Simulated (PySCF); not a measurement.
# C40H22: electronic excitations, NMR shifts

What do calculations give for the electronic excitations, NMR shifts of C40H22 (`c1ccc2c(c1)cc1c3cccc4cc5ccc6ccc7ccccc7c6c5c(c43)c3c4ccccc4cc2c13`)?

Computed with PySCF 2.14.0 and routines of our own; the level stands in each step. Atoms count from 0.

## (1) The system as given

62 atoms, charge 0, multiplicity 1; geometry from: GFN2-xTB.

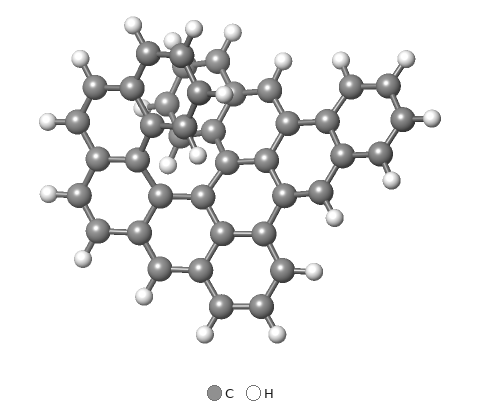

The starting geometry (carbon grey, hydrogen white).

## (2) Electronic excitations: TDDFT CAM-B3LYP/6-31G*

What the job is given:

```
{"job": {"kind": "uv", "basis": "6-31G*", "grid": 1, "kgrid": 1, "vcut": 2.5, "nstates": 5, "ntriplets": 0, "tda": false, "delta": ["ip_vertical"], "pop": false, "xc": "CAM-B3LYP"}, "charge": 0, "multiplicity": 1}
C      6.105373     0.338653     2.116138
C      5.735348     1.579359     1.598832
C      4.530242     1.733688     0.954104
C      3.642736     0.660983     0.800632
C      4.037808    -0.603228     1.294900
C      5.268049    -0.736413     1.960723
C      3.220823    -1.740468     1.067954
C      2.032281    -1.664583     0.397160
C      1.255076    -2.845017     0.037609
C      1.771624    -4.125666     0.085069
C      0.981620    -5.240139    -0.216295
C     -0.339413    -5.095419    -0.536341
C     -0.922036    -3.811133    -0.594111
C     -2.257502    -3.608900    -0.954668
C     -2.839909    -2.351901    -0.874474
C     -4.192633    -2.129509    -1.271569
C     -4.724556    -0.885980    -1.264816
C     -4.021278     0.204124    -0.675961
C     -4.602842     1.494620    -0.612027
C     -3.950105     2.525135    -0.016920
C     -2.753145     2.293515     0.707578
C     -2.152334     3.309666     1.471453
C     -1.079277     3.041192     2.278137
C     -0.603575     1.730463     2.387270
C     -1.146185     0.730855     1.623655
C     -2.185701     0.996416     0.712944
C     -2.740229    -0.005846    -0.147583
C     -2.056489    -1.231147    -0.466530
C     -0.652902    -1.379153    -0.447886
C     -0.104074    -2.672950    -0.342264
C      0.266933    -0.264690    -0.573639
C     -0.085991     0.919599    -1.272409
C     -1.134752     0.983367    -2.214131
C     -1.483638     2.167736    -2.797383
C     -0.805348     3.351699    -2.465814
C      0.271178     3.307736    -1.629970
C      0.690031     2.087988    -1.050839
C      1.858615     2.002291    -0.285431
C      2.357408     0.785342     0.149220
C      1.546651    -0.377955    -0.017749
H      7.052086     0.226345     2.623828
H      6.402970     2.422576     1.700178
H      4.277315     2.703598     0.556426
H      5.549552    -1.709086     2.339645
H      3.590481    -2.689030     1.427781
H      2.804052    -4.289699     0.352649
H      1.426648    -6.224288    -0.182776
H     -0.956424    -5.957258    -0.744817
H     -2.846984    -4.448300    -1.293601
H     -4.761475    -2.976531    -1.626286
H     -5.719363    -0.703906    -1.646533
H     -5.567424     1.642708    -1.076022
H     -4.360136     3.524342    -0.028775
H     -2.575240     4.303248     1.432600
H     -0.624324     3.825173     2.865897
H      0.189833     1.503831     3.085033
H     -0.802606    -0.284323     1.754523
H     -1.633927     0.073678    -2.511590
H     -2.278791     2.197560    -3.527498
H     -1.115199     4.284610    -2.912929
H      0.841651     4.200634    -1.418455
H      2.383392     2.921296    -0.077710
```

With the program's defaults for keys left out, this is: TDDFT CAM-B3LYP/6-31G*, vertical, gas phase, core orbitals frozen in the response, virtual orbitals cut by energy.

Run with:

```bash
OMP_NUM_THREADS=4 python large_run.py task.json out
```

One launch serves the whole session: the jobs run in the order shown.

Log:

```text
start: PBE on a coarse grid of 52608 points
cycle   1  E = -1535.7413841102  dE =  7.368e+00  |g| = 1.032e+00  |ddm| = 1.038e+01
cycle   2  E = -1535.5697386202  dE =  1.716e-01  |g| = 1.312e+00  |ddm| = 3.329e+00
cycle   3  E = -1535.9925062149  dE = -4.228e-01  |g| = 4.713e-01  |ddm| = 2.321e+00
cycle   4  E = -1536.0489283687  dE = -5.642e-02  |g| = 1.930e-01  |ddm| = 8.345e-01
cycle   5  E = -1536.0577897584  dE = -8.861e-03  |g| = 9.910e-02  |ddm| = 3.534e-01
cycle   6  E = -1536.0604316847  dE = -2.642e-03  |g| = 2.938e-02  |ddm| = 1.536e-01
cycle   7  E = -1536.0606120811  dE = -1.804e-04  |g| = 1.481e-02  |ddm| = 5.232e-02
cycle   8  E = -1536.0606678592  dE = -5.578e-05  |g| = 5.991e-03  |ddm| = 2.400e-02
final grid: 230177 points
cycle   9  E = -1536.6465524365  dE = -2.453e-02  |g| = 4.366e-02  |ddm| = 8.496e-01
cycle  10  E = -1536.6476366592  dE = -1.084e-03  |g| = 2.264e-02  |ddm| = 1.614e-01
cycle  11  E = -1536.6477674620  dE = -1.308e-04  |g| = 1.752e-02  |ddm| = 5.795e-02
cycle  12  E = -1536.6478633761  dE = -9.591e-05  |g| = 6.815e-03  |ddm| = 3.360e-02
cycle  13  E = -1536.6478866556  dE = -2.328e-05  |g| = 2.009e-03  |ddm| = 1.181e-02
cycle  14  E = -1536.6478851308  dE =  1.525e-06  |g| = 1.228e-03  |ddm| = 4.793e-03
cycle  15  E = -1536.6478850434  dE =  8.744e-08  |g| = 4.942e-04  |ddm| = 3.219e-03
cycle  16  E = -1536.6478846983  dE =  3.451e-07  |g| = 1.655e-04  |ddm| = 9.782e-04
cycle  17  E = -1536.6478857305  dE = -1.032e-06  |g| = 4.768e-05  |ddm| = 3.660e-04
converged SCF energy = -1536.6478857305
Vertical ionisation energy (delta-SCF) = 5.9368 eV   <S^2> = 0.822

Static polarisability (au): isotropic 448.115, principal 177.512 534.296 632.538

Singlet excitations
state   eV       nm        f      main configurations
  1   2.3810    520.7   0.24225   H->L 0.96
  2   3.2691    379.3   0.00114   H-1->L 0.81
  3   3.3450    370.7   0.00873   H->L+1 0.57, H-2->L 0.12, H-1->L 0.12
  4   3.4655    357.8   0.00945   H-2->L 0.40, H->L+1 0.28, H->L+2 0.15
  5   3.5703    347.3   0.00749   H-3->L 0.41, H->L+3 0.26
```

It took 7 min on 4 threads of Arm Neoverse V1, shared host; peak memory 3.9 GiB.

The orbitals next to the gap, with their largest atomic shares:

```tsv
orbital	eV	atoms
HOMO−4	-7.59	C34 13 %, C32 10 %, C31 8 %
HOMO−3	-7.20	C2 8 %, C5 8 %, C38 8 %
HOMO−2	-6.95	C18 12 %, C23 7 %, C19 6 %
HOMO−1	-6.65	C26 10 %, C15 8 %, C24 7 %
HOMO	-5.68	C13 10 %, C37 8 %, C6 8 %
LUMO	-1.28	C13 10 %, C6 9 %, C28 8 %
LUMO+1	-0.18	C15 9 %, C26 8 %, C30 6 %
LUMO+2	0.18	C38 7 %, C18 6 %, C2 6 %
LUMO+3	0.36	C29 8 %, C16 8 %, C2 6 %
```

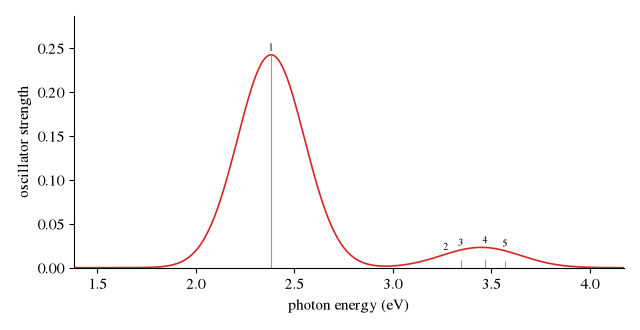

Absorption spectrum from the 5 singlet states computed; above the last one it falls off for lack of states. Lines are broadened to a width of 0.40 eV (Gaussian).

Further results of this job:

```tsv
property	computed
dipole moment (D)	0.34
polarisability (Å³)	66.40
HOMO–LUMO gap (eV)	4.40
−ε(HOMO) (eV)	5.68
```

## (3) NMR shifts: GIAO B97-2/LANL2DZ

The job, as its differences from that of step 2:

```diff
@@ -1,2 +1,2 @@
-{"job": {"kind": "uv", "basis": "6-31G*", "grid": 1, "kgrid": 1, "vcut": 2.5, "nstates": 5, "ntriplets": 0, "tda": false, "delta": ["ip_vertical"], "pop": false, "xc": "CAM-B3LYP"}, "charge": 0, "multiplicity": 1}
+{"job": {"kind": "nmr", "basis": "LANL2DZ", "pop": false, "xc": "B97-2", "scf": {"conv": 1e-05}}, "charge": 0, "multiplicity": 1}
 C      6.105373     0.338653     2.116138
```

Method: GIAO B97-2/LANL2DZ NMR shielding, non-relativistic, gas phase.

Log:

```text
final grid: 486449 points
cycle   1  E = -1536.7104401016  dE =  9.528e+00  |g| = 5.630e-01  |ddm| = 1.656e+01
cycle   2  E = -1536.7245243914  dE = -1.408e-02  |g| = 5.498e-01  |ddm| = 2.787e+00
cycle   3  E = -1536.8000231321  dE = -7.550e-02  |g| = 2.275e-01  |ddm| = 2.013e+00
cycle   4  E = -1536.8148122025  dE = -1.479e-02  |g| = 7.989e-02  |ddm| = 8.507e-01
cycle   5  E = -1536.8163421151  dE = -1.530e-03  |g| = 4.159e-02  |ddm| = 3.387e-01
cycle   6  E = -1536.8168640029  dE = -5.219e-04  |g| = 7.417e-03  |ddm| = 1.489e-01
cycle   7  E = -1536.8168768476  dE = -1.284e-05  |g| = 2.120e-03  |ddm| = 2.759e-02
cycle   8  E = -1536.8168790061  dE = -2.158e-06  |g| = 1.052e-03  |ddm| = 9.233e-03
converged SCF energy = -1536.8168790061

GIAO shielding tensors (ppm)
atom      isotropic    diamagn.    paramagn.     s11        s22        s33       span
  0 C       72.030     252.942    -180.912    -28.158     57.534    186.713    214.871
  1 C       71.481     259.685    -188.204    -27.797     57.906    184.334    212.132
  2 C       74.549     275.603    -201.054    -22.719     58.462    187.904    210.623
  3 C       69.743     266.938    -197.195     -7.619     20.356    196.492    204.111
  4 C       67.131     248.759    -181.628     -6.226      7.409    200.211    206.437
  5 C       68.425     299.747    -231.322    -25.534     58.188    172.621    198.155
  6 C       72.794     285.384    -212.591     -9.590     61.873    166.098    175.689
  7 C       68.192     254.674    -186.483    -17.900     42.377    180.098    197.998
  8 C       68.355     262.755    -194.400    -15.327     34.691    185.700    201.027
  9 C       75.823     282.800    -206.977    -16.189     58.764    184.894    201.082
 10 C       71.522     256.371    -184.849    -27.952     59.563    182.956    210.908
 11 C       70.291     280.114    -209.823    -22.315     60.281    172.907    195.222
 12 C       68.903     251.620    -182.718     -4.683      9.853    201.538    206.221
 13 C       71.341     276.759    -205.418     -5.364     63.389    155.999    161.364
 14 C       67.002     259.125    -192.123    -10.157     15.627    195.536    205.693
 15 C       70.247     274.850    -204.603    -22.582     66.005    167.317    189.899
 16 C       69.604     272.351    -202.747    -22.940     65.914    165.839    188.779
 17 C       68.476     262.952    -194.476     -6.924     16.881    195.471    202.395
 18 C       71.059     268.710    -197.651    -20.622     64.464    169.335    189.957
 19 C       68.263     277.009    -208.746    -24.610     58.943    170.458    195.068
 20 C       69.647     259.102    -189.455     -4.006      5.560    207.387    211.393
 21 C       71.397     271.172    -199.774    -22.778     60.224    176.745    199.523
 22 C       74.311     266.947    -192.635    -25.422     57.753    190.602    216.024
 23 C       72.720     268.933    -196.213    -31.042     57.514    191.687    222.728
 24 C       71.903     278.876    -206.973    -21.236     46.085    190.860    212.096
 25 C       70.698     267.053    -196.356     -8.670     13.704    207.059    215.729
 26 C       71.458     272.634    -201.176     -1.875     19.287    196.962    198.837
 27 C       72.417     277.430    -205.013      3.130     20.344    193.778    190.648
 28 C       68.122     283.315    -215.193      1.759     21.905    180.702    178.943
 29 C       70.151     274.365    -204.214      3.097     13.057    194.298    191.202
 30 C       68.067     275.660    -207.593     -2.833     24.619    182.415    185.248
 31 C       70.423     271.289    -200.867     -4.337      9.110    206.495    210.832
 32 C       73.763     282.164    -208.401    -20.342     48.529    193.102    213.443
 33 C       72.254     267.803    -195.549    -31.287     59.034    189.014    220.301
 34 C       74.115     263.934    -189.819    -25.161     57.907    189.599    214.760
 35 C       71.161     285.575    -214.414    -24.427     60.203    177.708    202.135
 36 C       68.353     254.054    -185.702     -5.213      3.265    207.006    212.219
 37 C       73.558     284.000    -210.442     -9.887     55.800    174.763    184.650
 38 C       70.427     252.508    -182.081     -9.379     27.915    192.743    202.122
 39 C       69.952     275.531    -205.579      0.618     23.132    186.106    185.488
 40 H       25.090      24.971       0.118     21.170     26.579     27.520      6.351
 41 H       24.974      26.429      -1.456     20.536     26.404     27.981      7.445
 42 H       24.213      35.601     -11.388     16.915     24.848     30.875     13.960
 43 H       24.935      33.458      -8.523     19.864     25.725     29.216      9.352
 44 H       24.249      34.333     -10.084     16.236     25.558     30.953     14.717
 45 H       24.371      32.628      -8.257     16.956     25.829     30.327     13.371
 46 H       24.860      27.033      -2.173     19.851     27.330     27.400      7.550
 47 H       24.779      25.073      -0.294     19.509     26.367     28.461      8.952
 48 H       24.815      24.854      -0.039     18.486     26.551     29.410     10.924
 49 H       24.906      25.458      -0.552     19.299     27.054     28.365      9.067
 50 H       25.038      26.048      -1.010     19.817     27.161     28.135      8.318
 51 H       25.419      26.484      -1.065     20.315     27.891     28.052      7.738
 52 H       25.600      28.858      -3.258     21.136     27.265     28.400      7.264
 53 H       25.806      29.819      -4.013     21.226     27.780     28.413      7.188
 54 H       25.861      33.142      -7.282     21.901     26.828     28.852      6.951
 55 H       26.303      39.894     -13.591     22.799     25.460     30.649      7.851
 56 H       24.531      47.878     -23.347     19.987     24.867     28.739      8.751
 57 H       25.769      45.812     -20.043     20.980     24.206     32.123     11.144
 58 H       26.107      35.091      -8.984     22.076     25.410     30.834      8.757
 59 H       25.878      31.797      -5.919     22.073     26.899     28.663      6.590
 60 H       25.564      35.514      -9.950     20.449     27.639     28.605      8.156
 61 H       24.541      38.771     -14.230     16.912     25.855     30.855     13.942
```

Wall time 84 s (4 threads of Arm Neoverse V1, shared host); peak memory 4 GiB.

No reference compound was run at this level, so shieldings alone are listed.

```tsv
atoms	environment	σ (ppm)
C14	ring-fusion aromatic carbon	67.0
C4	ring-fusion aromatic carbon	67.1
C30	ring-fusion aromatic carbon	68.1
C28	ring-fusion aromatic carbon	68.1
C7	ring-fusion aromatic carbon	68.2
C19	aromatic CH	68.3
C36	ring-fusion aromatic carbon	68.4
C8	ring-fusion aromatic carbon	68.4
C5	aromatic CH	68.4
C17	ring-fusion aromatic carbon	68.5
C12	ring-fusion aromatic carbon	68.9
C16	aromatic CH	69.6
C20	ring-fusion aromatic carbon	69.6
C3	ring-fusion aromatic carbon	69.7
C39	ring-fusion aromatic carbon	70.0
C29	ring-fusion aromatic carbon	70.2
C15	aromatic CH	70.2
C11	aromatic CH	70.3
C31	ring-fusion aromatic carbon	70.4
C38	ring-fusion aromatic carbon	70.4
C25	ring-fusion aromatic carbon	70.7
C18	aromatic CH	71.1
C35	aromatic CH	71.2
C13	aromatic CH	71.3
C21	aromatic CH	71.4
C26	ring-fusion aromatic carbon	71.5
C1	aromatic CH	71.5
C10	aromatic CH	71.5
C24	aromatic CH	71.9
C0	aromatic CH	72.0
C33	aromatic CH	72.3
C27	ring-fusion aromatic carbon	72.4
C23	aromatic CH	72.7
C6	aromatic CH	72.8
C37	aromatic CH	73.6
C32	aromatic CH	73.8
C34	aromatic CH	74.1
C22	aromatic CH	74.3
C2	aromatic CH	74.5
C9	aromatic CH	75.8
```

Ring of atoms C0, C1, C2, C3, C4, C5: NICS(0) -6.4, NICS(1) -9.2, NICS(1)zz -22.2 ppm (means of both faces).

Ring of atoms C3, C4, C6, C7, C38, C39: NICS(0) -1.0, NICS(1) -4.5, NICS(1)zz -7.7 ppm (means of both faces).

Ring of atoms C7, C8, C28, C29, C30, C39: NICS(0) 7.7, NICS(1) 2.6, NICS(1)zz 13.9 ppm (means of both faces).

## (4) Electronic excitations: TDDFT CAM-B3LYP/STO-3G

The job, as its differences from that of step 3:

```diff
@@ -1,2 +1,2 @@
-{"job": {"kind": "nmr", "basis": "LANL2DZ", "pop": false, "xc": "B97-2", "scf": {"conv": 1e-05}}, "charge": 0, "multiplicity": 1}
+{"job": {"kind": "uv", "basis": "STO-3G", "grid": 1, "kgrid": 0, "vcut": 2.5, "nstates": 3, "ntriplets": 0, "tda": false, "delta": ["ip_vertical"], "pop": false, "xc": "CAM-B3LYP", "scf": {"aux": "cc-pVDZ-RIFIT", "max_cycle": 52}, "max_iter": 1}, "charge": 0, "multiplicity": 1}
 C      6.105373     0.338653     2.116138
```

Level: TDDFT CAM-B3LYP/STO-3G, vertical, gas phase, core orbitals frozen in the response, virtual orbitals cut by energy.

Log:

```text
final grid: 230177 points
cycle   1  E = -1517.7502445784  dE =  1.242e+01  |g| = 4.128e-01  |ddm| = 1.228e+01
cycle   2  E = -1517.8110026756  dE = -6.076e-02  |g| = 2.394e-01  |ddm| = 1.073e+00
cycle   3  E = -1517.8212557778  dE = -1.025e-02  |g| = 1.770e-01  |ddm| = 5.536e-01
cycle   4  E = -1517.8315129784  dE = -1.026e-02  |g| = 3.597e-02  |ddm| = 2.626e-01
cycle   5  E = -1517.8319186028  dE = -4.056e-04  |g| = 1.233e-02  |ddm| = 6.406e-02
cycle   6  E = -1517.8319760305  dE = -5.743e-05  |g| = 2.431e-03  |ddm| = 1.981e-02
cycle   7  E = -1517.8319791352  dE = -3.105e-06  |g| = 1.226e-03  |ddm| = 6.767e-03
cycle   8  E = -1517.8319813988  dE = -2.264e-06  |g| = 4.394e-04  |ddm| = 4.307e-03
cycle   9  E = -1517.8319801356  dE =  1.263e-06  |g| = 1.097e-04  |ddm| = 9.951e-04
cycle  10  E = -1517.8319847904  dE = -4.655e-06  |g| = 6.485e-05  |ddm| = 3.051e-04
converged SCF energy = -1517.8319847904
Vertical ionisation energy (delta-SCF) = 4.3848 eV   <S^2> = 0.840

Static polarisability (au): isotropic 320.148, principal 86.181 397.972 476.290

Singlet excitations
state   eV       nm        f      main configurations
  1   3.4167    362.9   0.70386   H->L 0.96
  2   4.0269    307.9   0.00149   H-1->L 0.62, H->L+1 0.36
  3   4.3263    286.6   0.02571   H-2->L 0.57, H->L+2 0.28
```

Wall time 44 s (4 threads of Arm Neoverse V1, shared host); peak memory 2.3 GiB.

Why it failed: The SCF converged, but the response equations did not within 1 iteration. The remedy is to allow more iterations. Numbers from the part that failed are no properties of the molecule.

## (5) Electronic excitations (C₄₀H₂₂ (triplet)): CAM-B3LYP/LANL2DZ

The job, as its differences from that of step 4:

```diff
@@ -1,2 +1,2 @@
-{"job": {"kind": "uv", "basis": "STO-3G", "grid": 1, "kgrid": 0, "vcut": 2.5, "nstates": 3, "ntriplets": 0, "tda": false, "delta": ["ip_vertical"], "pop": false, "xc": "CAM-B3LYP", "scf": {"aux": "cc-pVDZ-RIFIT", "max_cycle": 52}, "max_iter": 1}, "charge": 0, "multiplicity": 1}
+{"job": {"kind": "uv", "basis": "LANL2DZ", "grid": 1, "kgrid": 0, "vcut": 1.0, "nstates": 1, "ntriplets": 0, "tda": true, "delta": [], "pop": false, "xc": "CAM-B3LYP", "scf": {"max_cycle": 50}}, "charge": 0, "multiplicity": 3}
 C      6.105373     0.338653     2.116138
```

Method: CAM-B3LYP/LANL2DZ.

Log:

```text
NotImplementedError: this response code serves closed shells only; the SCF ended at -1536.36917424 Eh with <S^2> = 2.1071
```

It took 91 s on 4 threads of Arm Neoverse V1, shared host; peak memory 3.1 GiB.

Diagnosis: The input makes an open shell, and this response code serves closed shells alone. Cure: restore the closed-shell charge and spin, or use an unrestricted response code.

(Continued in part 2 of 2.)
